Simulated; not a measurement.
Geometry relaxation, with input and output: C₂H₃BeN

C₂H₃BeN, computed with RKS PBE0-D4/def2-TZVPP.

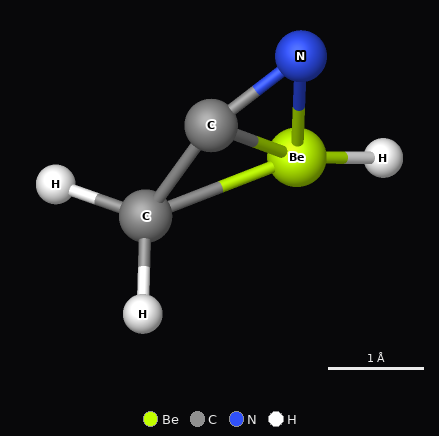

The starting structure (ball-and-stick view, seen at a tilt). Sticks mark near contacts. Bond lengths as drawn: Be–C 1.77 to 1.85 Å, Be–H 1.34 Å, Be–N 1.95 Å, C–C 1.41 Å, C–H 1.10 Å and C–N 1.20 Å.

The input:
```yaml
crystal:
  periodic: [false, false, false]
  atoms:
    - { symbol: Be, position_ang: [1.13374775, 0.23669273, -0.16283288] }
    - { symbol: C, position_ang: [0.08960751, -1.21530722, 0.31936193] }
    - { symbol: C, position_ang: [-0.60730859, -0.0177681, 0.05807514] }
    - { symbol: "N", position_ang: [-0.59280035, 1.14406854, -0.25592781] }
    - { symbol: H, position_ang: [2.33783085, 0.76614971, -0.41112504] }
    - { symbol: H, position_ang: [-0.04302459, -2.03093053, -0.41345355] }
    - { symbol: H, position_ang: [0.11294742, -1.55077514, 1.37139221] }
basis:
  gaussian: { orbitals: def2-TZVPP }
hamiltonian:
  xc: pbe0
  dispersion: d4
relax:
  f_tol: 0.002
  max_steps: 150
```

Run as:
```bash
dft run input.yaml --threads 4 --pin off --max-ram 10240MiB --backend cpu --events-out ev --progress --plain --runs-dir out
```

What the program printed:
```
The last accepted step is kept in [file] (removed where the run ends without a failure and the disk answers)
Engine: dft, x86_64-unknown-linux-gnu
Functional definition: PBE0
  parameter a = 0.25
  parameter kappa = 0.804
  parameter beta = 0.06672455060314922
  exchange = (1 - a)*pbe_x(kappa = kappa, mu = beta*pi^2/3) + a*exact_x
  correlation = pbe_c(beta = beta)
833 factors; their error is unknown
mean field evaluation 1: about -4004.4855 eV, gradient 4.6e1 eV
mean field evaluation 2: about -4003.2420 eV, gradient 5.1e1 eV
mean field evaluation 4: about -4009.2098 eV, gradient 3.4e0 eV
mean field evaluation 8: about -4009.2366 eV, gradient 3.3e-2 eV
mean field evaluation 16: about -4009.2423 eV, gradient 1.2e-5 eV
mean field -4009.24227973 eV, -147.3369362182 hartree, gradient 1.2e-5 eV, S^2 0.000000; 0 other end points of the search recorded, 0 dependent functions left out
the calculation of the forces begins
reference -4009.24231334 eV, -147.3369374534 hartree; 13, 13 occupied and 141, 141 virtual orbitals, 833 factors
relax step   1: F+E_penalty+E_count = -4009.33416416 eV  Δ(F+E_penalty+E_count) = +0.000e0 eV  max|allowed force component| = 2.131e0 eV/Å  Δτ_max = 0.0000 Å  (27 SCF iters, accepted)
these checks for a lower state are left out or cut short: starts, cluster_reference, orbital_swaps, neighbouring_geometries, increment
833 factors; their error is unknown
mean field -4009.28374075 eV, -147.3384598823 hartree, gradient 1.5e-5 eV, S^2 0.000000; 0 other end points of the search recorded, 0 dependent functions left out
the calculation of the forces begins
reference -4009.28377437 eV, -147.3384611181 hartree; 13, 13 occupied and 141, 141 virtual orbitals, 833 factors
relax step   2: F+E_penalty+E_count = -4009.37596847 eV  Δ(F+E_penalty+E_count) = -4.180e-2 eV  max|allowed force component| = 2.266e-1 eV/Å  Δτ_max = 0.0244 Å  (33 SCF iters, accepted)
these checks for a lower state are left out or cut short: starts, cluster_reference, orbital_swaps, neighbouring_geometries, increment
833 factors; their error is unknown
mean field -4009.28595951 eV, -147.3385414205 hartree, gradient 1.5e-5 eV, S^2 0.000000; 0 other end points of the search recorded, 0 dependent functions left out
the calculation of the forces begins
reference -4009.28599317 eV, -147.3385426572 hartree; 13, 13 occupied and 141, 141 virtual orbitals, 833 factors
relax step   3: F+E_penalty+E_count = -4009.37831764 eV  Δ(F+E_penalty+E_count) = -2.349e-3 eV  max|allowed force component| = 8.846e-2 eV/Å  Δτ_max = 0.0061 Å  (33 SCF iters, accepted)
these checks for a lower state are left out or cut short: starts, cluster_reference, orbital_swaps, neighbouring_geometries, increment
833 factors; their error is unknown
mean field evaluation 32: about -4009.2804 eV, gradient 4.6e-1 eV
mean field -4009.28645701 eV, -147.3385597030 hartree, gradient 1.5e-5 eV, S^2 0.000000; 0 other end points of the search recorded, 0 dependent functions left out
the calculation of the forces begins
reference -4009.28649069 eV, -147.3385609409 hartree; 13, 13 occupied and 141, 141 virtual orbitals, 833 factors
relax step   4: F+E_penalty+E_count = -4009.37888719 eV  Δ(F+E_penalty+E_count) = -5.695e-4 eV  max|allowed force component| = 8.322e-2 eV/Å  Δτ_max = 0.0043 Å  (34 SCF iters, accepted)
these checks for a lower state are left out or cut short: starts, cluster_reference, orbital_swaps, neighbouring_geometries, increment
833 factors; their error is unknown
mean field -4009.28717768 eV, -147.3385861873 hartree, gradient 1.5e-5 eV, S^2 0.000000; 0 other end points of the search recorded, 0 dependent functions left out
the calculation of the forces begins
reference -4009.28721144 eV, -147.3385874278 hartree; 13, 13 occupied and 141, 141 virtual orbitals, 833 factors
relax step   5: F+E_penalty+E_count = -4009.37973013 eV  Δ(F+E_penalty+E_count) = -8.429e-4 eV  max|allowed force component| = 7.087e-2 eV/Å  Δτ_max = 0.0100 Å  (33 SCF iters, accepted)
these checks for a lower state are left out or cut short: starts, cluster_reference, orbital_swaps, neighbouring_geometries, increment
833 factors; their error is unknown
mean field -4009.28789369 eV, -147.3386125000 hartree, gradient 1.5e-5 eV, S^2 0.000000; 0 other end points of the search recorded, 0 dependent functions left out
the calculation of the forces begins
reference -4009.28792754 eV, -147.3386137443 hartree; 13, 13 occupied and 141, 141 virtual orbitals, 833 factors
relax step   6: F+E_penalty+E_count = -4009.38056278 eV  Δ(F+E_penalty+E_count) = -8.326e-4 eV  max|allowed force component| = 6.637e-2 eV/Å  Δτ_max = 0.0153 Å  (33 SCF iters, accepted)
these checks for a lower state are left out or cut short: starts, cluster_reference, orbital_swaps, neighbouring_geometries, increment
833 factors; their error is unknown
mean field -4009.28847945 eV, -147.3386340266 hartree, gradient 1.5e-5 eV, S^2 0.000000; 0 other end points of the search recorded, 0 dependent functions left out
the calculation of the forces begins
reference -4009.28851338 eV, -147.3386352734 hartree; 13, 13 occupied and 141, 141 virtual orbitals, 833 factors
relax step   7: F+E_penalty+E_count = -4009.38119029 eV  Δ(F+E_penalty+E_count) = -6.275e-4 eV  max|allowed force component| = 1.513e-2 eV/Å  Δτ_max = 0.0178 Å  (33 SCF iters, accepted)
these checks for a lower state are left out or cut short: starts, cluster_reference, orbital_swaps, neighbouring_geometries, increment
833 factors; their error is unknown
mean field evaluation 64: about -4009.2885 eV, gradient 6.3e-3 eV
mean field -4009.28850083 eV, -147.3386348122 hartree, gradient 1.5e-5 eV, S^2 0.000000; 0 other end points of the search recorded, 0 dependent functions left out
the calculation of the forces begins
reference -4009.28853478 eV, -147.3386360597 hartree; 13, 13 occupied and 141, 141 virtual orbitals, 833 factors
relax step   8: F+E_penalty+E_count = -4009.38121504 eV  Δ(F+E_penalty+E_count) = -2.476e-5 eV  max|allowed force component| = 1.478e-2 eV/Å  Δτ_max = 0.0051 Å  (34 SCF iters, accepted)
these checks for a lower state are left out or cut short: starts, cluster_reference, orbital_swaps, neighbouring_geometries, increment
833 factors; their error is unknown
mean field -4009.28851290 eV, -147.3386352558 hartree, gradient 1.5e-5 eV, S^2 0.000000; 0 other end points of the search recorded, 0 dependent functions left out
the calculation of the forces begins
reference -4009.28854684 eV, -147.3386365032 hartree; 13, 13 occupied and 141, 141 virtual orbitals, 833 factors
relax step   9: F+E_penalty+E_count = -4009.38121595 eV  Δ(F+E_penalty+E_count) = -9.018e-7 eV  max|allowed force component| = 1.449e-2 eV/Å  Δτ_max = 0.0011 Å  (34 SCF iters, accepted)
these checks for a lower state are left out or cut short: starts, cluster_reference, orbital_swaps, neighbouring_geometries, increment
833 factors; their error is unknown
mean field -4009.28851244 eV, -147.3386352390 hartree, gradient 1.5e-5 eV, S^2 0.000000; 0 other end points of the search recorded, 0 dependent functions left out
the calculation of the forces begins
reference -4009.28854639 eV, -147.3386364863 hartree; 13, 13 occupied and 141, 141 virtual orbitals, 833 factors
relax step  10: F+E_penalty+E_count = -4009.38122050 eV  Δ(F+E_penalty+E_count) = -4.558e-6 eV  max|allowed force component| = 4.127e-3 eV/Å  Δτ_max = 0.0005 Å  (34 SCF iters, accepted)
these checks for a lower state are left out or cut short: starts, cluster_reference, orbital_swaps, neighbouring_geometries, increment
833 factors; their error is unknown
mean field -4009.28851188 eV, -147.3386352184 hartree, gradient 1.5e-5 eV, S^2 0.000000; 0 other end points of the search recorded, 0 dependent functions left out
the calculation of the forces begins
reference -4009.28854583 eV, -147.3386364657 hartree; 13, 13 occupied and 141, 141 virtual orbitals, 833 factors
relax step  11: F+E_penalty+E_count = -4009.38122063 eV  Δ(F+E_penalty+E_count) = -1.292e-7 eV  max|allowed force component| = 9.993e-4 eV/Å  Δτ_max = 0.0002 Å  (34 SCF iters, accepted)
833 factors; their error is unknown
mean field evaluation 96: about -4003.3942 eV, gradient 5.1e1 eV
```

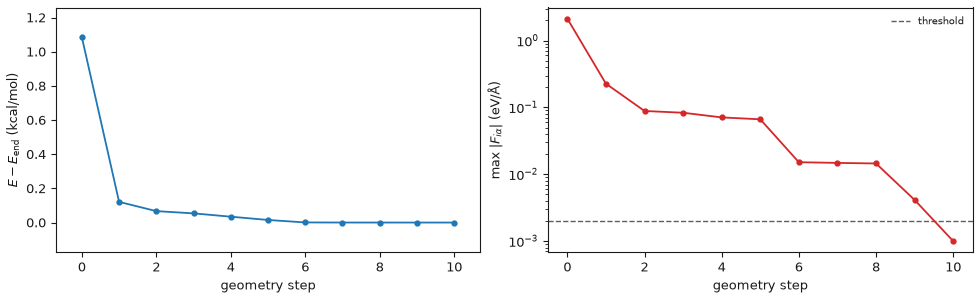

Progress of the relaxation, step by step (the first geometry is step 0 here and step 1 in the log).

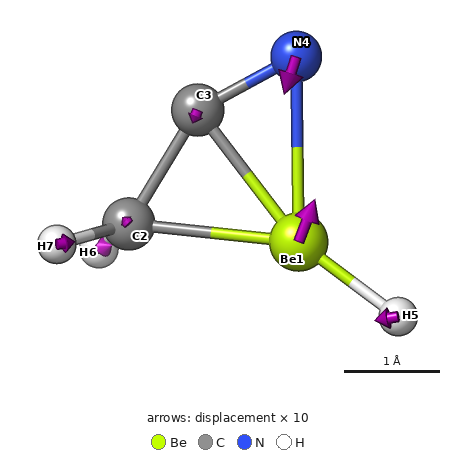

The starting structure with the displacements as pink arrows, magnified 10 times (ball-and-stick view, seen at a tilt). The two geometries are laid on each other by the best rigid fit. The largest move after the best rigid fit is that of Be1, 0.049 Å. Largest moves by element: Be 0.049 Å, N 0.043 Å, H 0.027 Å, C 0.016 Å. Distances before and after: Be1–N4 1.953 → 1.867 Å, Be1–C3 1.773 → 1.742 Å, Be1–C2 1.852 → 1.874 Å, C2–H6 1.104 → 1.084 Å. Among the angles that change: C3–Be1–H5 164.4° → 169.1°, C2–Be1–H5 149.9° → 145.8°, N4–Be1–H5 127.1° → 130.9°. After 10 geometry steps the energy has fallen by 1.09 kcal/mol. Largest force component: 2.1 eV/Å at the start, 0.001 eV/Å at the end. (Atoms are counted from 1 in the order of the input.)

```
mean field -4009.28851188 eV, -147.3386352184 hartree, gradient 1.5e-5 eV, S^2 0.000000; 1 other end points of the search recorded, 0 dependent functions left out
the calculation of the forces begins
reference -4009.28854583 eV, -147.3386364657 hartree; 13, 13 occupied and 141, 141 virtual orbitals, 833 factors
Total energy: -4009.38125457 eV, -147.3420434494 hartree
Atom 0 at     1.102126     0.273467    -0.170084 Å, force     0.000372     0.000094    -0.000055 eV/Å
Atom 1 at     0.079573    -1.217665     0.320803 Å, force     0.000005    -0.000482     0.000147 eV/Å
Atom 2 at    -0.597277    -0.029556     0.060329 Å, force    -0.000586     0.000999    -0.000199 eV/Å
Atom 3 at    -0.563205     1.113558    -0.250300 Å, force     0.000052    -0.000833     0.000201 eV/Å
Atom 4 at     2.329225     0.741960    -0.403656 Å, force     0.000115     0.000104    -0.000040 eV/Å
Atom 5 at    -0.036946    -2.012088    -0.407384 Å, force     0.000012     0.000036    -0.000128 eV/Å
Atom 6 at     0.117504    -1.537545     1.355782 Å, force     0.000029     0.000081     0.000074 eV/Å
Dipole moment:    -0.204497    -0.564281     0.169778 e Å
```

Trajectory as extended XYZ (Å, eV, eV/Å), 11 frames, from step=1 to step=11:
```
7
Properties=species:S:1:pos:R:3:forces:R:3 step=1 energy=-4009.33416
Be    1.1337    0.2367   -0.1628   -0.1616   0.0577  -0.0016
C     0.0896   -1.2153    0.3194   -0.1774  -0.2381   0.0796
C    -0.6073   -0.0178    0.0581    0.2425   1.5895  -0.4492
N    -0.5928    1.1441   -0.2559    0.1354  -2.1308   0.5618
H     2.3378    0.7661   -0.4111   -0.0560  -0.0490   0.0183
H    -0.0430   -2.0309   -0.4135    0.0530   0.5226   0.4064
H     0.1129   -1.5508    1.3714   -0.0359   0.2480  -0.6152
7
Properties=species:S:1:pos:R:3:forces:R:3 step=2 energy=-4009.37597
Be    1.1322    0.2365   -0.1627   -0.1568  -0.0019   0.0140
C     0.0921   -1.2107    0.3179   -0.0450  -0.1187   0.0359
C    -0.6047   -0.0217    0.0589    0.1465   0.1408  -0.0509
N    -0.5913    1.1205   -0.2498    0.0482  -0.2266   0.0570
H     2.3356    0.7591   -0.4089   -0.0154  -0.0113   0.0045
H    -0.0437   -2.0131   -0.4070    0.0236   0.1468   0.1109
H     0.1107   -1.5385    1.3571   -0.0011   0.0710  -0.1714
7
Properties=species:S:1:pos:R:3:forces:R:3 step=3 energy=-4009.37832
Be    1.1277    0.2353   -0.1620   -0.0885   0.0242   0.0012
C     0.0924   -1.2107    0.3178   -0.0261   0.0139  -0.0016
C    -0.6022   -0.0225    0.0589    0.0645  -0.0680   0.0126
N    -0.5881    1.1173   -0.2491    0.0397   0.0329  -0.0123
H     2.3310    0.7556   -0.4075    0.0015  -0.0048   0.0012
H    -0.0418   -2.0078   -0.4047    0.0033  -0.0026  -0.0130
H     0.1120   -1.5351    1.3521    0.0056   0.0042   0.0119
7
Properties=species:S:1:pos:R:3:forces:R:3 step=4 energy=-4009.37889
Be    1.1236    0.2364   -0.1620   -0.0302   0.0493  -0.0107
C     0.0916   -1.2113    0.3181   -0.0308   0.0157  -0.0016
C    -0.6003   -0.0227    0.0588    0.0105  -0.0832   0.0215
N    -0.5838    1.1173   -0.2495    0.0393   0.0370  -0.0133
H     2.3278    0.7545   -0.4069    0.0057  -0.0070   0.0014
H    -0.0409   -2.0076   -0.4054    0.0015  -0.0097  -0.0127
H     0.1131   -1.5345    1.3525    0.0039  -0.0021   0.0155
7
Properties=species:S:1:pos:R:3:forces:R:3 step=5 energy=-4009.37973
Be    1.1161    0.2429   -0.1631    0.0348   0.0700  -0.0218
C     0.0885   -1.2134    0.3189   -0.0254   0.0055   0.0008
C    -0.5975   -0.0241    0.0589   -0.0494  -0.0709   0.0234
N    -0.5747    1.1166   -0.2501    0.0290   0.0270  -0.0098
H     2.3240    0.7530   -0.4061    0.0096  -0.0117   0.0023
H    -0.0398   -2.0083   -0.4067    0.0002  -0.0115  -0.0034
H     0.1145   -1.5345    1.3538    0.0013  -0.0083   0.0086
7
Properties=species:S:1:pos:R:3:forces:R:3 step=6 energy=-4009.38056
Be    1.1075    0.2554   -0.1657    0.0664   0.0615  -0.0223
C     0.0839   -1.2159    0.3199   -0.0149   0.0019   0.0009
C    -0.5960   -0.0266    0.0594   -0.0657  -0.0438   0.0175
N    -0.5653    1.1152   -0.2505    0.0082   0.0154  -0.0049
H     2.3232    0.7494   -0.4051    0.0077  -0.0129   0.0027
H    -0.0384   -2.0099   -0.4077   -0.0009  -0.0112   0.0021
H     0.1161   -1.5354    1.3552   -0.0008  -0.0108   0.0038
7
Properties=species:S:1:pos:R:3:forces:R:3 step=7 energy=-4009.38119
Be    1.1034    0.2722   -0.1698   -0.0044  -0.0018   0.0007
C     0.0800   -1.2182    0.3209   -0.0046   0.0038  -0.0007
C    -0.5962   -0.0293    0.0601   -0.0048  -0.0151   0.0048
N    -0.5613    1.1136   -0.2504   -0.0030   0.0068  -0.0017
H     2.3277    0.7454   -0.4045    0.0121  -0.0009  -0.0007
H    -0.0385   -2.0130   -0.4066    0.0022   0.0030  -0.0033
H     0.1159   -1.5386    1.3558    0.0026   0.0041   0.0010
7
Properties=species:S:1:pos:R:3:forces:R:3 step=8 energy=-4009.38121
Be    1.1017    0.2736   -0.1701   -0.0005   0.0014  -0.0003
C     0.0795   -1.2172    0.3207    0.0038  -0.0148   0.0038
C    -0.5977   -0.0296    0.0604    0.0000   0.0134  -0.0036
N    -0.5637    1.1135   -0.2502   -0.0014  -0.0015   0.0005
H     2.3294    0.7407   -0.4033   -0.0002   0.0016  -0.0005
H    -0.0364   -2.0117   -0.4076   -0.0008   0.0003   0.0011
H     0.1182   -1.5371    1.3557   -0.0010  -0.0003  -0.0010
7
Properties=species:S:1:pos:R:3:forces:R:3 step=9 energy=-4009.38122
Be    1.1021    0.2736   -0.1701    0.0032  -0.0001  -0.0003
C     0.0796   -1.2179    0.3209   -0.0046   0.0145  -0.0035
C    -0.5973   -0.0295    0.0603    0.0005  -0.0039   0.0010
N    -0.5636    1.1137   -0.2503    0.0033  -0.0097   0.0023
H     2.3295    0.7417   -0.4036   -0.0024  -0.0002   0.0003
H    -0.0369   -2.0121   -0.4077    0.0002   0.0005   0.0030
H     0.1176   -1.5374    1.3560   -0.0002  -0.0010  -0.0029
7
Properties=species:S:1:pos:R:3:forces:R:3 step=10 energy=-4009.38122
Be    1.1022    0.2734   -0.1701   -0.0004  -0.0002   0.0001
C     0.0796   -1.2177    0.3208    0.0004  -0.0003   0.0001
C    -0.5973   -0.0296    0.0603   -0.0001  -0.0031   0.0009
N    -0.5632    1.1135   -0.2503   -0.0001   0.0041  -0.0011
H     2.3292    0.7421   -0.4037    0.0000  -0.0001   0.0000
H    -0.0370   -2.0121   -0.4074    0.0002  -0.0001   0.0005
H     0.1174   -1.5375    1.3558    0.0001  -0.0003  -0.0004
7
Properties=species:S:1:pos:R:3:forces:R:3 step=11 energy=-4009.38122
Be    1.1021    0.2735   -0.1701    0.0004   0.0001  -0.0001
C     0.0796   -1.2177    0.3208    0.0000  -0.0005   0.0001
C    -0.5973   -0.0296    0.0603   -0.0006   0.0010  -0.0002
N    -0.5632    1.1136   -0.2503    0.0001  -0.0008   0.0002
H     2.3292    0.7420   -0.4037    0.0001   0.0001   0.0000
H    -0.0369   -2.0121   -0.4074    0.0000   0.0000  -0.0001
H     0.1175   -1.5375    1.3558    0.0000   0.0001   0.0001
```

Results in brief:

```json
{"quantity": "outcome", "value": "converged"}
{"quantity": "total energy", "value": "−4009.3813 eV"}
{"quantity": "mean-field energy", "value": "−4009.2885 eV"}
{"quantity": "SCF solution under orbital rotations", "value": "stable"}
{"quantity": "largest force (length of the vector) at the end", "value": "0.001 eV/Å"}
{"quantity": "hardware", "value": "4 threads of Intel Xeon (Sapphire Rapids), 64 GiB of memory available, shared host"}
{"quantity": "wall time", "value": "12 s (CPU time 42 s)"}
{"quantity": "peak memory", "value": "0.27 GiB"}
```
